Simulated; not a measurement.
# Vibrational modes of GeCl₂

A single layer of GeCl₂ with a hexagonal cell, 2.9 Å from its lowest to its highest nuclei. Drawn are two of the zone-centre modes. The arrows give direction and relative size of each atom's displacement. Modes computed with LDA by linear response (a plane-wave cutoff of 420 eV and 9 × 9 × 1 k-points).

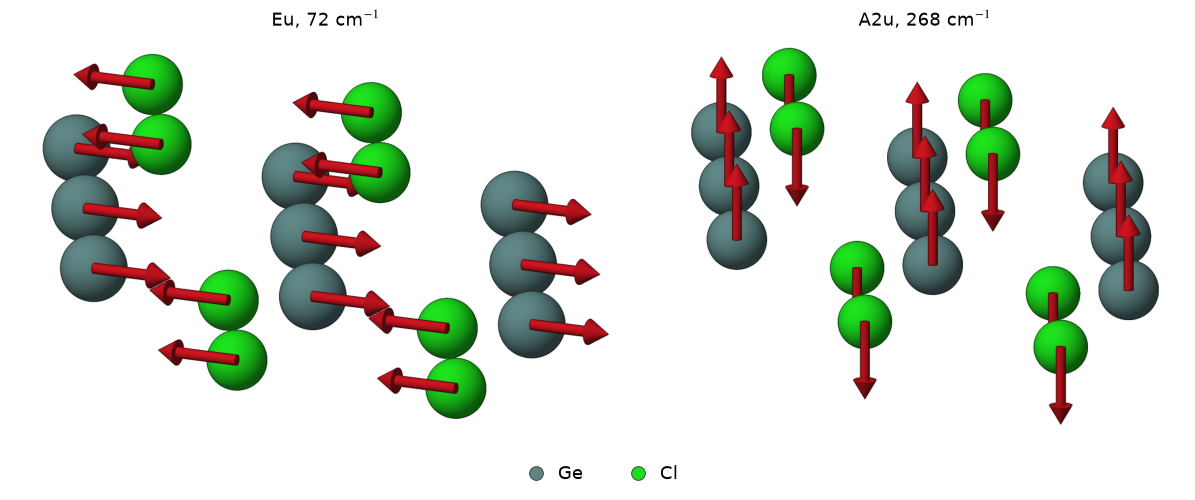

The Eu mode at 72 cm⁻¹ is twofold, so the motion can also point elsewhere; in it Cl has 51 % of the kinetic energy. The A2u mode at 268 cm⁻¹: Cl has 51 % of the kinetic energy.

Away from the zone centre this structure has imaginary frequencies with LDA, so it isn't stable at this level.

The run (DFPT phonons and Raman tensors, LDA, GeCl2, 3 atoms, k-mesh 9×9×1, cutoff 420 eV) took 4.7 min on 8 threads of Arm Neoverse V2, shared host.
